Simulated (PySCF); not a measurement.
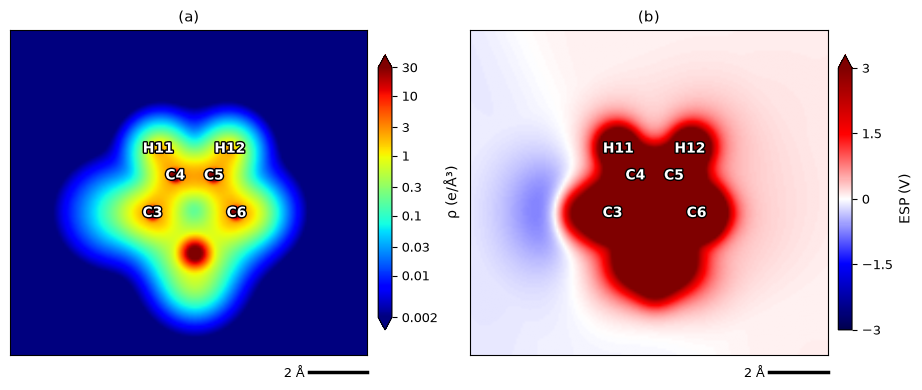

C6H7ClGe. (a) electron density; (b) electrostatic potential on the plane of atoms C4, C5 and C6.

Geometry: GFN2-xTB.

Method: CAM-B3LYP/def2-SVPD, SCF density, gas phase in PySCF.

The calculation's input:

```
{"job": {"kind": "uv", "xc": "CAM-B3LYP", "basis": "def2-SVPD", "nstates": 8, "ntriplets": 3}, "charge": 0, "multiplicity": 1}
C      2.800666    -1.201140     0.595052
C      1.645167    -0.887706     0.631890
C      0.256098    -0.504282     0.624416
C     -0.501197    -1.194861    -0.479698
C     -1.290458    -0.515468    -1.297102
C     -1.465638     0.966542    -1.158791
Ge    -0.093828     1.453200     0.216884
Cl     1.581252     2.431216    -0.613330
H      3.810970    -1.482818     0.582550
H     -0.183066    -0.762882     1.594488
H     -0.357137    -2.261284    -0.579221
H     -1.830922    -1.008962    -2.093195
H     -2.476392     1.201279    -0.822156
H     -1.322468     1.463052    -2.119296
H     -0.577460     2.312102     1.389943
```

Run with:

```sh
OMP_NUM_THREADS=1 python probes_run.py task.json out
```

> Describe what can be read from this map.

The section cuts through C and H sites.
C–C (1.32 Å): ρ at the midpoint is about 2.4 e/Å³.
Outside the dense part of the molecule the potential is most negative (−0.7 V) near C2, which lies off the plane.

Timing: the TDDFT CAM-B3LYP/def2-SVPD run behind this (15 atoms in its input) took 2.5 min (wall time) on one thread of Arm Neoverse N1, with a peak memory of 1.1 GiB. The host was shared with other jobs, which can slow a run.
